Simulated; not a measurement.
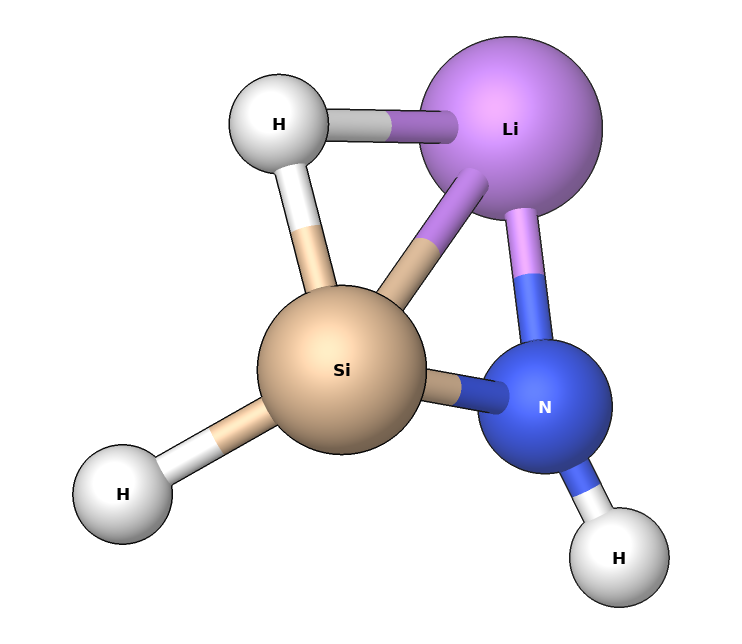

Figure made from data computed with an electronic-structure code.

Ball-and-stick drawing of a structure.

Charge 0, doublet.

What does the picture show?

The molecule is H₃LiNSi. This geometry has C1 symmetry. It is an open-shell species.

Run time: the PBE0-D4/def2-TZVP run behind this (6 atoms in its input) took 19 s on 2 threads of Arm Neoverse V1. The host was shared, so the time is rough. The program was a development build.
